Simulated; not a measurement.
## Run report: C2H3F3O (charge +1), single-point calculation

C2H3F3O, charge +1, multiplicity 2, computed with wB97X/6-31G*, UKS.

The geometry is that of the parent species in another charge or spin state. The geometry comes from this level: PBE0-D4/def2-TZVP.

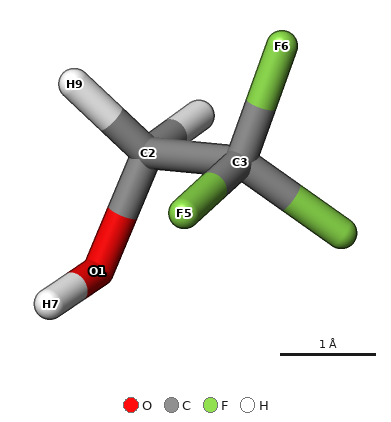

Fig. 1: The input geometry (stick view, seen at a tilt; atoms are numbered from 1 in the order of the input). Bond lengths as drawn: C–C 1.51 Å, C–F 1.33 to 1.34 Å, C–H 1.09 to 1.10 Å, C–O 1.39 Å and H–O 0.96 Å.

**Input file**
```yaml
crystal:
  periodic: [false, false, false]
  atoms:
    - {symbol: O, position_ang: [0.266530, -1.505850, -0.522220]}
    - {symbol: C, position_ang: [0.133530, -0.525950, 0.461010]}
    - {symbol: C, position_ang: [-0.345850, 0.793870, -0.107260]}
    - {symbol: F, position_ang: [-1.549160, 0.702470, -0.671030]}
    - {symbol: F, position_ang: [0.503280, 1.241540, -1.049190]}
    - {symbol: F, position_ang: [-0.410400, 1.722300, 0.853640]}
    - {symbol: H, position_ang: [0.947650, -1.231740, -1.143270]}
    - {symbol: H, position_ang: [-0.612860, -0.871420, 1.177610]}
    - {symbol: H, position_ang: [1.067280, -0.325240, 1.000710]}
basis:
  gaussian: {orbitals: 6-31G_st_-spherical.json}
magnetization: {spin_polarized: true, initial_magnetization: 1}
output: {orbitals: {seedname: orbitals}}
total_charge: 1
accuracy: high
hamiltonian: {xc: {name: wB97X}}
```

Run on 1 thread of Arm Neoverse V1, 24 GiB of memory available, shared host.

Launch command:
```bash
dft run job.yaml --threads 1 --pin off --max-ram 3480MiB --events-out events.jsonl --progress --plain --runs-dir runs
```

**What the program printed**
```
Functional definition: wB97X
  name "wB97X"
  parameter omega = 0.3/bohr
  parameter cx = 0.157706
  parameter cx1 = 0.726479
  parameter cx2 = 1.04760
  parameter cx3 = -5.70635
  parameter cx4 = 13.2794
  parameter css1 = -4.33879
  parameter css2 = 18.2308
  parameter css3 = -31.7430
  parameter css4 = 17.2901
  parameter cos1 = 2.37031
  parameter cos2 = -11.3995
  parameter cos3 = 6.58405
  parameter cos4 = -3.78132
  exchange = spin_sum(e_x_unif_sr(omega)*poly(b97_u_x, 1 - cx, cx1, cx2, cx3, cx4)) + cx*exact_x_sr(omega)
      + exact_x_lr(omega)
  correlation = spin_sum(e_c_pw_same_spin*poly(b97_u_same, 1, css1, css2, css3, css4))
      + integral(e_c_pw_opposite_spin*poly(b97_u_opposite, 1, cos1, cos2, cos3, cos4))
2127 factors; integrals over basis functions are off by at most 3.1e-9 eV
331 factors; integrals over basis functions are off by at most 1.8e-9 eV
mean field evaluation 1: about -12299.3935 eV, gradient 4.5e1 eV
mean field evaluation 2: about -12298.8377 eV, gradient 5.0e1 eV
mean field evaluation 4: about -12305.8247 eV, gradient 1.7e0 eV
mean field evaluation 8: about -12306.0334 eV, gradient 5.0e-1 eV
mean field evaluation 16: about -12306.0401 eV, gradient 8.6e-3 eV
mean field evaluation 32: about -12306.0401 eV, gradient 6.4e-6 eV
mean field -12306.04011460 eV, -452.2386328781 hartree, gradient 8.6e-8 eV, S^2 0.754829; 2 other end points of the search recorded, 0 dependent functions left out
reference -12306.04011313 eV, -452.2386328239 hartree; 25, 24 occupied and 65, 66 virtual orbitals, 2127 factors
Total energy: -12306.04011313 eV, -452.2386328239 hartree
```

**Results in brief**

- outcome: converged
- total energy: −452.238633 hartree
- basis functions: 90
- ⟨S²⟩: 0.755
- SCF solution under orbital rotations: stable
- HOMO (either spin): −19.78 eV
- LUMO (either spin): −11.84 eV
- wall time: 81 s
- peak memory: 0.9 GiB
